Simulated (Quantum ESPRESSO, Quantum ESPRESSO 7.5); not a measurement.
## Al(100), 5 layers against a metal electrode, stepped through the charge of the slab

Wanted: a table for Al(100), 5 layers against a metal electrode against the charge of the slab, and what can be fitted to it.

Calculated with Quantum ESPRESSO 7.5; plane-wave DFT, PBE, GBRV ultrasoft pseudopotentials.

**1. The starting structure**

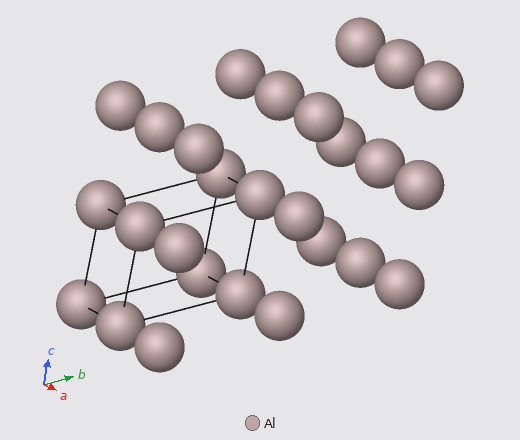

Start, viewed from the side, with the c axis up; aluminium light grey. 2×2×2 cells are drawn. Some periodic images of atoms are drawn too.

Set-up: The slab is relaxed neutral, then held. ESM with bc3: vacuum below and a metal electrode about 6 Å above the top atoms. Cold smearing of 0.02 Ry. Charges are set per cell from the starting area. The slabs take the lattice constants of the bulk relaxed by the same program.

Members 2, 3, 4.5, 6, 7 and 8 took the same steps and show in the table alone.

**2. Relaxing cell and ions of the reference**

The bulk crystal is relaxed in cell and atoms; the members are built on its lattice constants.

ref.vc.in reads:

```
&control
  prefix = 'ref.vc'
  outdir = './out'
  pseudo_dir = './pseudo'
  nstep = 40
  forc_conv_thr = 0.0003
  calculation = 'vc-relax'
/
&system
  ibrav = 0
  nat = 1
  ntyp = 1
  ecutwfc = 50
  ecutrho = 250
  occupations = 'smearing'
  smearing = 'mv'
  degauss = 0.02
/
&electrons
  conv_thr = 1e-09
  mixing_beta = 0.4
  electron_maxstep = 120
/
&ions
/
&cell
  press_conv_thr = 0.3
/
ATOMIC_SPECIES
  Al  26.9815  al_pbe_v1.uspp.F.UPF
CELL_PARAMETERS angstrom
  0.00000000000000 2.02500000000000 2.02500000000000
  2.02500000000000 0.00000000000000 2.02500000000000
  2.02500000000000 2.02500000000000 0.00000000000000
ATOMIC_POSITIONS crystal
  Al  0.000000000000 0.000000000000 0.000000000000
K_POINTS automatic
  17 17 17 0 0 0
```

The run is started by

```bash
> OMP_NUM_THREADS=1 mpirun -n 2 pw.x -nk 2 -in ref.vc.in > ref.vc.out
```

What it wrote:

```text
Program PWSCF v.7.5 starts
[citation notice left out]

     Parallel version (MPI & OpenMP), running on       2 processor cores
     Number of MPI processes:                 2
     Threads/MPI process:                     1

     MPI processes distributed on     1 nodes
[...]
Current dimensions of program PWSCF are:
     Max number of different atomic species (ntypx) = 10
     Max number of k-points (npk) =  40000
     Max angular momentum in pseudopotentials (lmaxx) =  4
     Message from routine setup:
     using ibrav=0 with symmetry is DISCOURAGED, use correct ibrav instead

     K-points division:     npool     =       2
     Subspace diagonalization in iterative solution of the eigenvalue problem:
     a serial algorithm will be used

     G-vector sticks info
     --------------------
     sticks:   dense  smooth     PW     G-vecs:    dense   smooth      PW
     Sum         499     409    127                 7391     5329     965

     Using Slab Decomposition

     bravais-lattice index     =            0
     lattice parameter (alat)  =       5.4118  a.u.
     unit-cell volume          =     112.0732 (a.u.)^3
     number of atoms/cell      =            1
     number of atomic types    =            1
     number of electrons       =         3.00
     number of Kohn-Sham states=            6
     kinetic-energy cutoff     =      50.0000  Ry
     charge density cutoff     =     250.0000  Ry
     scf convergence threshold =      1.0E-09
     mixing beta               =       0.4000
     number of iterations used =            8  plain     mixing
     energy convergence thresh.=      1.0E-04
     force convergence thresh. =      3.0E-04
     press convergence thresh. =      3.0E-01
     Exchange-correlation= SLA  PW   PBE  PBE
                           (   1   4   3   4   0   0   0)
     nstep                     =           40

     celldm(1)=   5.411765  celldm(2)=   0.000000  celldm(3)=   0.000000
     celldm(4)=   0.000000  celldm(5)=   0.000000  celldm(6)=   0.000000

     crystal axes: (cart. coord. in units of alat)
               a(1) = (   0.000000   0.707107   0.707107 )
               a(2) = (   0.707107   0.000000   0.707107 )
               a(3) = (   0.707107   0.707107   0.000000 )

     reciprocal axes: (cart. coord. in units 2 pi/alat)
               b(1) = ( -0.707107  0.707107  0.707107 )
               b(2) = (  0.707107 -0.707107  0.707107 )
               b(3) = (  0.707107  0.707107 -0.707107 )

     PseudoPot. # 1 for Al read from file:
     ./pseudo/al_pbe_v1.uspp.F.UPF
     Pseudo is Ultrasoft + core correction, Zval =  3.0
     Generated by new atomic code, or converted to UPF format
     Using radial grid of  893 points,  3 beta functions with:
                l(1) =   0
                l(2) =   1
                l(3) =   2
     Q(r) pseudized with  8 coefficients,  rinner =    0.900   0.900   0.900
                                                       0.900   0.900

     atomic species   valence    mass     pseudopotential
     Al                3.00    26.98150     Al( 1.00)

     48 Sym. Ops., with inversion, found

   Cartesian axes

     site n.     atom                  positions (alat units)
         1        Al     tau(   1) = (   0.0000000   0.0000000   0.0000000  )

     number of k points=   165  Marzari-Vanderbilt smearing, width (Ry)=  0.0200

     Number of k-points >= 100: set verbosity='high' to print them.

     Dense  grid:     7391 G-vectors     FFT dimensions: (  27,  27,  27)

     Smooth grid:     5329 G-vectors     FFT dimensions: (  25,  25,  25)

     Estimated max dynamical RAM per process >      14.63 MB

     Estimated total dynamical RAM >      27.45 MB

     Initial potential from superposition of free atoms

     starting charge       2.9975, renormalised to       3.0000
     Starting wfcs are    4 randomized atomic wfcs +    2 random wfcs

     total cpu time spent up to now is        0.7 secs

     per-process dynamical memory:    13.8 Mb

     Self-consistent Calculation

     iteration #  1     ecut=    50.00 Ry     beta= 0.40
     Davidson diagonalization with overlap
     ethr =  1.00E-02,  avg # of iterations =  5.6

     Threshold (ethr) on eigenvalues was too large:
     Diagonalizing with lowered threshold

     Davidson diagonalization with overlap
     ethr =  2.07E-04,  avg # of iterations =  2.2

     total cpu time spent up to now is        2.5 secs

     total energy              =      -6.70845998 Ry
     estimated scf accuracy    <       0.00619840 Ry

     iteration #  2     ecut=    50.00 Ry     beta= 0.40
[...]
total energy              =      -6.70782067 Ry
     estimated scf accuracy    <       0.00200159 Ry

     iteration #  3     ecut=    50.00 Ry     beta= 0.40
[...]
total energy              =      -6.70789330 Ry
     estimated scf accuracy    <       0.00000515 Ry

     iteration #  4     ecut=    50.00 Ry     beta= 0.40
[...]
c_bands:  1 eigenvalues not converged
[...]
total energy              =      -6.70789416 Ry
     estimated scf accuracy    <       0.00000007 Ry

     iteration #  5     ecut=    50.00 Ry     beta= 0.40
[...]
total energy              =      -6.70789416 Ry
     estimated scf accuracy    <          3.1E-09 Ry

     iteration #  6     ecut=    50.00 Ry     beta= 0.40
[...]
End of self-consistent calculation

     Number of k-points >= 100: set verbosity='high' to print the bands.

     the Fermi energy is     7.8265 ev

!    total energy              =      -6.70789416 Ry
     estimated scf accuracy    <          7.6E-11 Ry
     smearing contrib. (-TS)   =       0.00012297 Ry
     internal energy E=F+TS    =      -6.70801713 Ry

     The total energy is F=E-TS. E is the sum of the following terms:
     one-electron contribution =       2.96505473 Ry
     hartree contribution      =       0.00835307 Ry
     xc contribution           =      -4.28985932 Ry
     ewald contribution        =      -5.39156561 Ry

     convergence has been achieved in   6 iterations

     Forces acting on atoms (cartesian axes, Ry/au):

     atom    1 type  1   force =     0.00000000    0.00000000    0.00000000

     Total force =     0.000000     Total SCF correction =     0.000000

     Computing stress (Cartesian axis) and pressure

[...]
smearing contrib. (-TS)   =       0.00011864 Ry
     internal energy E=F+TS    =      -6.70803110 Ry

     The total energy is F=E-TS. E is the sum of the following terms:
     one-electron contribution =       2.98314001 Ry
     hartree contribution      =       0.00840632 Ry
     xc contribution           =      -4.29406407 Ry
     ewald contribution        =      -5.40551337 Ry

     convergence has been achieved in   4 iterations

     Forces acting on atoms (cartesian axes, Ry/au):

     atom    1 type  1   force =     0.00000000    0.00000000    0.00000000

     Total force =     0.000000     Total SCF correction =     0.000000

     Computing stress (Cartesian axis) and pressure

          total   stress  (Ry/bohr**3)                   (kbar)     P=       -0.10
  -0.00000070   0.00000000  -0.00000000           -0.10        0.00       -0.00
   0.00000000  -0.00000070   0.00000000            0.00       -0.10        0.00
   0.00000000   0.00000000  -0.00000070            0.00        0.00       -0.10

     Energy error            =      6.8E-06 Ry
     Gradient error          =      0.0E+00 Ry/Bohr
     Cell gradient error     =      1.0E-01 kbar

     bfgs converged in   3 scf cycles and   2 bfgs steps
     (criteria: energy <  1.0E-04 Ry, force <  3.0E-04 Ry/Bohr, cell <  3.0E-01 kbar)

     End of BFGS Geometry Optimization

     Final enthalpy           =      -6.7079124679 Ry

     File ./out/ref.vc.bfgs deleted, as requested
Begin final coordinates
     new unit-cell volume =    111.20787 a.u.^3 (    16.47931 Ang^3 )
     density =      2.71879 g/cm^3

CELL_PARAMETERS (angstrom)
   0.000000000   2.019774927   2.019774927
   2.019774927  -0.000000000   2.019774927
   2.019774927   2.019774927   0.000000000

ATOMIC_POSITIONS (crystal)
Al               0.0000000000        0.0000000000        0.0000000000
End final coordinates

[...]
Final scf calculation at the relaxed structure.
     The G-vectors are recalculated for the final unit cell
     Results may differ from those at the preceding step.

     G-vector sticks info
     --------------------
     sticks:   dense  smooth     PW     G-vecs:    dense   smooth      PW
     Sum         499     397    127                 7391     5209     965

     Using Slab Decomposition

     bravais-lattice index     =            0
     lattice parameter (alat)  =       5.4118  a.u.
     unit-cell volume          =     111.2079 (a.u.)^3
     number of atoms/cell      =            1
     number of atomic types    =            1
     number of electrons       =         3.00
     number of Kohn-Sham states=            6
     kinetic-energy cutoff     =      50.0000  Ry
     charge density cutoff     =     250.0000  Ry
     scf convergence threshold =      1.0E-11
     mixing beta               =       0.4000
     number of iterations used =            8  plain     mixing
     press convergence thresh. =      3.0E-01
     Exchange-correlation= SLA  PW   PBE  PBE
                           (   1   4   3   4   0   0   0)

     celldm(1)=   5.411765  celldm(2)=   0.000000  celldm(3)=   0.000000
     celldm(4)=   0.000000  celldm(5)=   0.000000  celldm(6)=   0.000000

     crystal axes: (cart. coord. in units of alat)
               a(1) = (   0.000000   0.705282   0.705282 )
               a(2) = (   0.705282  -0.000000   0.705282 )
               a(3) = (   0.705282   0.705282   0.000000 )

     reciprocal axes: (cart. coord. in units 2 pi/alat)
               b(1) = ( -0.708936  0.708936  0.708936 )
               b(2) = (  0.708936 -0.708936  0.708936 )
               b(3) = (  0.708936  0.708936 -0.708936 )

     PseudoPot. # 1 for Al read from file:
     ./pseudo/al_pbe_v1.uspp.F.UPF
     Pseudo is Ultrasoft + core correction, Zval =  3.0
     Generated by new atomic code, or converted to UPF format
     Using radial grid of  893 points,  3 beta functions with:
                l(1) =   0
                l(2) =   1
                l(3) =   2
     Q(r) pseudized with  8 coefficients,  rinner =    0.900   0.900   0.900
                                                       0.900   0.900

     atomic species   valence    mass     pseudopotential
     Al                3.00    26.98150     Al( 1.00)

     48 Sym. Ops., with inversion, found

   Cartesian axes

     site n.     atom                  positions (alat units)
         1        Al     tau(   1) = (   0.0000000   0.0000000   0.0000000  )

     number of k points=   165  Marzari-Vanderbilt smearing, width (Ry)=  0.0200

     Number of k-points >= 100: set verbosity='high' to print them.

     Dense  grid:     7391 G-vectors     FFT dimensions: (  27,  27,  27)

     Smooth grid:     5209 G-vectors     FFT dimensions: (  25,  25,  25)

     Estimated max dynamical RAM per process >      14.64 MB

     Estimated total dynamical RAM >      27.48 MB

     Initial potential from superposition of free atoms

     starting charge       2.9975, renormalised to       3.0000
     Starting wfcs are    4 randomized atomic wfcs +    2 random wfcs

     total cpu time spent up to now is       12.3 secs

     per-process dynamical memory:    18.2 Mb

     Self-consistent Calculation

     iteration #  1     ecut=    50.00 Ry     beta= 0.40
     Davidson diagonalization with overlap
     c_bands:  1 eigenvalues not converged
     c_bands:  1 eigenvalues not converged
     c_bands:  2 eigenvalues not converged
     c_bands:  1 eigenvalues not converged
     c_bands:  1 eigenvalues not converged
     c_bands:  1 eigenvalues not converged
     c_bands:  1 eigenvalues not converged
     c_bands:  2 eigenvalues not converged
     c_bands:  1 eigenvalues not converged
     c_bands:  1 eigenvalues not converged
     c_bands:  1 eigenvalues not converged
     c_bands:  1 eigenvalues not converged
     c_bands:  1 eigenvalues not converged
     c_bands:  1 eigenvalues not converged
     c_bands:  1 eigenvalues not converged
     c_bands:  1 eigenvalues not converged
     c_bands:  1 eigenvalues not converged
     ethr =  1.00E-06,  avg # of iterations = 14.1

     total cpu time spent up to now is       14.9 secs

     total energy              =      -6.70848631 Ry
     estimated scf accuracy    <       0.00618210 Ry

[...]
iteration #  7     ecut=    50.00 Ry     beta= 0.40
[...]
End of self-consistent calculation

     Number of k-points >= 100: set verbosity='high' to print the bands.

     the Fermi energy is     7.9081 ev

!    total energy              =      -6.70791235 Ry
     estimated scf accuracy    <          5.6E-14 Ry
     smearing contrib. (-TS)   =       0.00011864 Ry
     internal energy E=F+TS    =      -6.70803098 Ry

     The total energy is F=E-TS. E is the sum of the following terms:
     one-electron contribution =       2.98314010 Ry
     hartree contribution      =       0.00840633 Ry
     xc contribution           =      -4.29406405 Ry
     ewald contribution        =      -5.40551337 Ry

     convergence has been achieved in   7 iterations

     Forces acting on atoms (cartesian axes, Ry/au):

     atom    1 type  1   force =     0.00000000    0.00000000    0.00000000

     Total force =     0.000000     Total SCF correction =     0.000000

     Computing stress (Cartesian axis) and pressure

          total   stress  (Ry/bohr**3)                   (kbar)     P=       -0.10
  -0.00000070   0.00000000  -0.00000000           -0.10        0.00       -0.00
   0.00000000  -0.00000070   0.00000000            0.00       -0.10        0.00
  -0.00000000   0.00000000  -0.00000070           -0.00        0.00       -0.10

[...]
=------------------------------------------------------------------------------=
   JOB DONE.
=------------------------------------------------------------------------------=
```

Run time: 19 s. Hardware: 2 MPI ranks of Arm Neoverse N1, shared host; peak memory 0.11 GiB; 38 s of CPU time.

The steps of the relaxation:

```tsv
step	energy less that of the first step (eV)	largest force (eV/Å)	volume (Å³)
1	0.0000	0.0000	16.61
2	-0.0002	0.0000	16.56
3	-0.0002	0.0000	16.48
4	-0.0002	0.0000	16.48
```

```tsv
conventional cell, symmetrised	before	after	change
a (Å)	4.050	4.040	-0.3 %
b (Å)	4.050	4.040	-0.3 %
c (Å)	4.050	4.040	-0.3 %
volume (Å³/atom)	16.61	16.48	-0.8 %
```

Final coordinates:

```
CELL_PARAMETERS angstrom
0.00000 2.01977 2.01977
2.01977 0.00000 2.01977
2.01977 2.01977 0.00000
ATOMIC_POSITIONS crystal
Al 0.00000 0.00000 0.00000
```

 The last row is no step: it is a fresh SCF in the final cell with a new plane-wave basis, +0 meV from the row before.

This step gave:

| Item | Value |
| --- | --- |
| free energy | -91.2658 eV |
| Fermi energy | 7.908 eV |

[end of part 1 of 4]

[Logs are printed without paths, hosts, clocks, repeated set-up lines and the standing remarks that a program may print on its own settings, such as how far it seeks lower states.]

[Hosts, paths, dates, database ids (printed as entryN), source tags and the programs' standing remarks are cut or masked in the printed files.]

[Maps of the electrostatic potential energy from the unnamed code leave out the sawtooth potential of an applied field or a dipole correction, so their vacuum need not be flat; planar profiles and work functions include it.]
